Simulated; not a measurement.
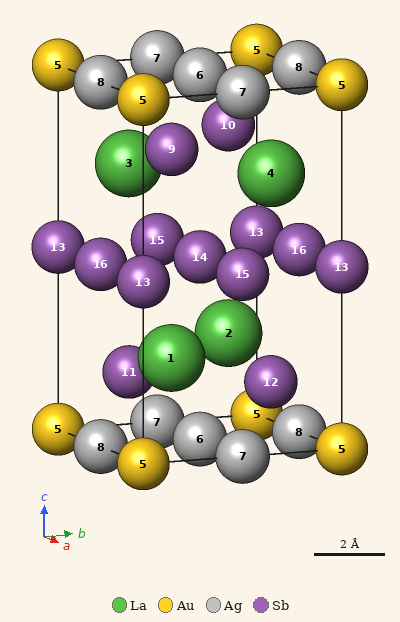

Fig. 1: The structure as given in the input (spheres-only view of the cell of the calculation, seen slightly off an axis; atoms are numbered from 1 in the order of the input).

Run report: La4Ag3Sb8Au, single-point calculation (part 1 of 2)

The run: single-point calculation of La4Ag3Sb8Au (P-42m, 16 atoms in the cell). Method and program: DFT PBEsol, scalar-relativistic, plane waves, PAW, no spin polarisation.

The structure was built on a prototype by a generator; it need not be a known phase. Figures and captions count atoms from 1; the log counts them from 0 in places.

Input file:
```yaml
crystal:
  lattice:
    - [4.3808649151, -4.3808649151, 0.0]
    - [4.3808649151, 4.3808649151, 0.0]
    - [0.0, 0.0, 10.6119306333]
  atoms:
    - { symbol: La, position: [0.7514345636, 0.2485654364, 0.256866076] }
    - { symbol: La, position: [0.2485654364, 0.7514345636, 0.256866076] }
    - { symbol: La, position: [0.2485654364, 0.2485654364, 0.743133924] }
    - { symbol: La, position: [0.7514345636, 0.7514345636, 0.743133924] }
    - { symbol: Au, position: [0.0, 0.0, 0.0] }
    - { symbol: Ag, position: [0.5, 0.5, 0.0] }
    - { symbol: Ag, position: [0.0, 0.5, 0.0] }
    - { symbol: Ag, position: [0.5, 0.0, 0.0] }
    - { symbol: Sb, position: [0.7499266316, 0.2500733684, 0.8291798486] }
    - { symbol: Sb, position: [0.2500733684, 0.7499266316, 0.8291798486] }
    - { symbol: Sb, position: [0.2500733684, 0.2500733684, 0.1708201514] }
    - { symbol: Sb, position: [0.7499266316, 0.7499266316, 0.1708201514] }
    - { symbol: Sb, position: [0.0, 0.0, 0.5] }
    - { symbol: Sb, position: [0.5, 0.5, 0.5] }
    - { symbol: Sb, position: [0.0, 0.5, 0.5] }
    - { symbol: Sb, position: [0.5, 0.0, 0.5] }
basis:
  ecutwfc: 420
kpoints:
  mp_grid: { grid: [6, 6, 4] }
  band_path:
    path: [[0.0, 0.0, 0.0], [0.0, 0.0, -0.5], [-0.5, -0.5, 0.0]]
    npoints: 1
hamiltonian:
  xc: pbesol
scf:
  occupations: { method: gaussian, width: 0.1 }
  n_extra_bands: 11
output:
  forces: true
  stress: true
  eigenvalues: true
  write_density: true
  write_potential: true
  elf: true
  volumetric_format: npy
```

Launch command:
```bash
dft run input.yaml --threads 4 --pin off --max-ram 10240MiB --backend cpu --events-out ev --progress --plain --runs-dir out
```

The program's output:
```
scf.n_extra_bands = 11 over 120 filled bands (N_el = 240.0): the run solves 131 bands
Engine: dft, x86_64-unknown-linux-gnu
Pseudopotentials: kind: paw
Pseudopotential: La, paw, valence charge 11, recommended cutoff 420 eV (normal), La.paw
Pseudopotential: Au, paw, valence charge 19, recommended cutoff 420 eV (normal), Au.paw
Pseudopotential: Ag, paw, valence charge 19, recommended cutoff 420 eV (normal), Ag.paw
Pseudopotential: Sb, paw, valence charge 15, recommended cutoff 420 eV (normal), Sb.paw
Functional definition: PBEsol
  exchange = pbesol_x
  correlation = pbesol_c
Crystal: 16 atoms, lattice volume = 407.328 Å³
Basis set: ecut = 420 eV, 8007 PW (Γ), exchange–correlation on 90×90×144 points (8 copies of the dense FFT grid, shifted against one another)
Bands: 131, of which v1, the nominal top of the filled ones, is band 120 counted from 1 (119 counted from 0)
Symmetry: 8 space group operations
Space group: P-42m (ITA 111), of the structure as read, at distance tolerance 7.4e-5 Å
k-points: 30 of 144 (time reversal used)
Non-local potential: La, projectors of the file, l = 0: 3, l = 1: 2, l = 2: 2, l = 3: 3
Non-local potential: Au, projectors of the file, l = 0: 3, l = 1: 2, l = 2: 2, l = 3: 1
Non-local potential: Ag, projectors of the file, l = 0: 3, l = 1: 2, l = 2: 2, l = 3: 1
Non-local potential: Sb, projectors of the file, l = 0: 2, l = 1: 2, l = 2: 2, l = 3: 2
PAW form: soft (Blöchl's): semilocal exchange-correlation on the pseudo side does not see the compensation charge
PAW frozen core: La, regenerated for the run's functional, and the local potential with it (the file was generated under x = pbe(κ = 0.804, μ = 0.2195149727645171), c = pbe(β = 0.06672455060314922))
PAW frozen core: Au, regenerated for the run's functional, and the local potential with it (the file was generated under x = pbe(κ = 0.804, μ = 0.2195149727645171), c = pbe(β = 0.06672455060314922))
PAW frozen core: Ag, regenerated for the run's functional, and the local potential with it (the file was generated under x = pbe(κ = 0.804, μ = 0.2195149727645171), c = pbe(β = 0.06672455060314922))
PAW frozen core: Sb, regenerated for the run's functional, and the local potential with it (the file was generated under x = pbe(κ = 0.804, μ = 0.2195149727645171), c = pbe(β = 0.06672455060314922))
PAW one-centre angular grid: La, 590 points (default); XC on 64 Gauss nodes
PAW one-centre angular grid: Au, 590 points (default); XC on 64 Gauss nodes
PAW one-centre angular grid: Ag, 590 points (default); XC on 64 Gauss nodes
PAW one-centre angular grid: Sb, 590 points (default); XC on 64 Gauss nodes
Initial density: superposition of atomic densities (neutral atoms: chi_scale 0, normalization atom), corrected by the library's trained network
Initial wavefunctions: pseudopotential atomic-orbital guess
Functional: x = pbesol(κ = 0.804, μ = 0.12345679012345678), c = pbesol(β = 0.046)
SCF iter   1: F=—  HF=-111496.236598 eV  |F-HF|=—  |Δ(HF+E_count)|=         —  Δρ=5.65e-3  dr2=1.81e-1  ethr=1.77e-3  ⟨swp⟩=7.4  Hψ=15922  notcnv=0
preconditioner: auto → Kerker (q_TF=auto, 2.498 Å⁻¹)  [metal: Δε(μ)=0.009 eV  Ē_g=8.280 eV  σ=0.100 eV  W_gap=0.05  n_scr=108 (ndim 8)  ℏωp=20.2 eV  f_vac=0.000  D(μ)=4.73/eV (n_scr^D=20)]
SCF iter   2: F=—  HF=-111496.214136 eV  |F-HF|=—  |Δ(HF+E_count)|=   2.25e-2  Δρ=2.20e-3  dr2=2.74e-2  ethr=7.55e-5  ⟨swp⟩=2.0  Hψ=8331  notcnv=0
SCF iter   3: F=—  HF=-111496.212006 eV  |F-HF|=—  |Δ(HF+E_count)|=   2.13e-3  Δρ=9.66e-4  dr2=8.14e-3  ethr=1.14e-5  ⟨swp⟩=1.8  Hψ=3873  notcnv=0
SCF iter   4: F=—  HF=-111496.211592 eV  |F-HF|=—  |Δ(HF+E_count)|=   4.14e-4  Δρ=2.26e-4  dr2=5.06e-4  ethr=3.39e-6  ⟨swp⟩=2.1  Hψ=5278  notcnv=0
SCF iter   5: F=—  HF=-111496.211572 eV  |F-HF|=—  |Δ(HF+E_count)|=   2.02e-5  Δρ=9.29e-5  dr2=1.36e-4  ethr=2.11e-7  ⟨swp⟩=2.0  Hψ=5540  notcnv=0
SCF iter   6: F=—  HF=-111496.211566 eV  |F-HF|=—  |Δ(HF+E_count)|=   5.49e-6  Δρ=3.03e-5  dr2=1.61e-5  ethr=5.68e-8  ⟨swp⟩=2.1  Hψ=5628  notcnv=0
SCF iter   7: F=—  HF=-111496.211513 eV  |F-HF|=—  |Δ(HF+E_count)|=   5.31e-5  Δρ=1.22e-5  dr2=3.02e-6  ethr=6.70e-9  ⟨swp⟩=2.0  Hψ=6434  notcnv=0  defer=18
SCF iter   8: F=—  HF=-111496.211513 eV  |F-HF|=—  |Δ(HF+E_count)|=   2.94e-7  Δρ=6.80e-6  dr2=3.61e-7  ethr=1.26e-9  ⟨swp⟩=2.0  Hψ=5185  notcnv=0  defer=20
SCF iter   9: F=-111496.211513 eV  HF=-111496.211513 eV  |F-HF|=7.16e-8  |Δ(HF+E_count)|=   4.92e-8  Δρ=3.84e-6  dr2=8.68e-8  ethr=4.17e-11  ⟨swp⟩=17.3  Hψ=37773  notcnv=0
SCF 1 converged in 9 iterations: F = -111496.211513 eV  dr2 = 8.68e-8
  greatest PAW one-centre occupation: 1.001 electrons in one spin orbital (limit 2), on the Au atom at site 4 (counted from 0), in its partial waves of l = 0
```

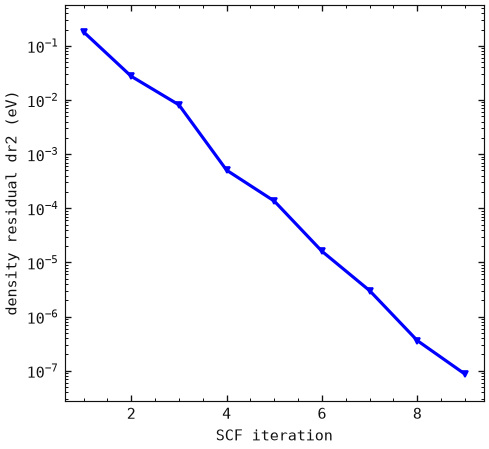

Fig. 2: Convergence of the self-consistent field: density residual dr2 against the SCF iteration. The residual falls at every step.

```
NSCF: frozen V_eff on 3 k-points
SCF converged after 9 iterations
Free energy (F): -111496.211513 eV
Harris-Foulkes:  -111496.211513 eV  (|F-HF|=7.16e-8)
Internal energy: -111496.186541 eV  (E = F + TS)
E sigma→0 (E₀):  -111496.199027 eV
Entropy (-TS):   -0.024972 eV (-1.561 meV/atom)
Fermi energy:    12.873619 eV
--- Per-component energies (eV) ---
  E_band       = -2360.663812
  E_kinetic    = 4627.364831
  E_local      = -28411.393547  (includes V_loc(G=0)·N_el)
  E_nonlocal   = 3633.472937
  E_hartree    = 12984.090636
  E_xc         = -2439.280771
  E_vxc        = -2351.236541  (∫ρ·V_xc dr)
  E_paw        = -78391.640462  (= ΣΔE_a)
  E_vpaw       = -5827.085007  (= ΣTr[D̂ρ^β])
  E_aug_tail   = 0.002197  (compensation charges beyond the density's cutoff)
  E_ewald      = -23503.412952
  E_core_change = 4.610590  (= ΣΔE_core)
  E_smearing   = -0.024972  (= −TS)
  E_closure    = -0.000000  (closes the sum)
  Σ components = -111496.211513   (vs F -111496.211513, Δ=0.00e0)
--- Forces (eV/Å), atoms counted from 1 ---
  atom   1  La    -0.00000000     0.00023002    -0.00072280
  atom   2  La     0.00000000    -0.00023002    -0.00072280
  atom   3  La     0.00023002     0.00000000     0.00072280
  atom   4  La    -0.00023002     0.00000000     0.00072280
  atom   5  Au    -0.00000000     0.00000000     0.00000000
  atom   6  Ag    -0.00000000     0.00000000     0.00000000
  atom   7  Ag     0.00000000    -0.00000000     0.00000000
  atom   8  Ag     0.00000000     0.00000000     0.00000000
  atom   9  Sb    -0.00000000    -0.00035455    -0.00036383
  atom  10  Sb     0.00000000     0.00035455    -0.00036383
  atom  11  Sb    -0.00035455    -0.00000000     0.00036383
  atom  12  Sb     0.00035455     0.00000000     0.00036383
  atom  13  Sb     0.00000000    -0.00000000     0.00000000
  atom  14  Sb     0.00000000     0.00000000     0.00000000
  atom  15  Sb    -0.00000000    -0.00000000     0.00000000
  atom  16  Sb    -0.00000000     0.00000000     0.00000000
  max |Σ_I F_I| component: 1.40e-17 eV/Å
--- Stress (GPa, compression-positive) ---
        0.006721       0.000000      -0.000000
        0.000000       0.006721       0.000000
       -0.000000       0.000000       0.006481
  P = ⅓ Tr σ = 0.0066 GPa (0.066 kbar)
--- Band table (eV; the first three rows and the last of 30) ---
  k-point 0: bands = ["-92.7967", "-79.2156", "-79.1771", "-79.1771", "-44.2254", "-44.1721", "-44.1721", "-42.7446", "-42.7132", "-42.7131", "-42.7112", "-42.7112", "-42.6620", "-42.6620", "-42.6585", "-42.6585", "-19.5123", "-19.5113", "-19.4913", "-19.4913", "-15.9292", "-15.8526", "-15.8334", "-15.8280", "-15.7981", "-15.7909", "-15.7476", "-15.6986", "-15.6986", "-15.6937", "-15.6937", "-15.6743", "-15.6725", "-15.6446", "-15.6446", "-15.6401", "-15.6401", "-15.6015", "-15.5948", "-15.5779", "-15.4957", "-15.4941", "-15.4936", "-15.4936", "-15.4871", "-15.4866", "-15.4865", "-15.4854", "-15.4854", "-15.4849", "-15.4843", "-15.4843", "-15.4622", "-15.4616", "-15.4575", "-15.4575", "-15.4488", "-15.4474", "-15.4419", "-15.4419", "-3.4675", "-3.4453", "-3.4374", "-3.4209", "-3.4147", "-3.3525", "-3.2874", "-3.2874", "-3.2089", "-3.2089", "-3.2025", "-3.2025", "1.6634", "2.9167", "3.3258", "3.5079", "3.5079", "4.1752", "4.1825", "6.8240", "7.0036", "7.2513", "7.2682", "7.3636", "7.4302", "7.5063", "7.5063", "7.7100", "7.7100", "8.0355", "8.0667", "8.3565", "8.4604", "8.4755", "8.4755", "8.5190", "8.5544", "8.5544", "8.8571", "8.8571", "9.1793", "9.3879", "9.6932", "9.8658", "9.8658", "9.9407", "10.5229", "10.5402", "10.5502", "10.5502", "10.6675", "10.9791", "11.2797", "11.2846", "11.5065", "11.5065", "11.6635", "12.1944", "13.1297", "13.3118", "13.3118", "14.2945", "14.6204", "14.7302", "14.7589", "14.8616", "14.8616", "14.9302", "14.9302", "15.0026", "15.0026"]
```

Cost: the run behind this (16 atoms in its input) took 69 s of wall time on 4 threads of Intel Xeon Platinum 8259CL (Skylake/Cascade Lake), with a peak memory of 2.3 GiB. The host was shared with other jobs. The program was a development build.
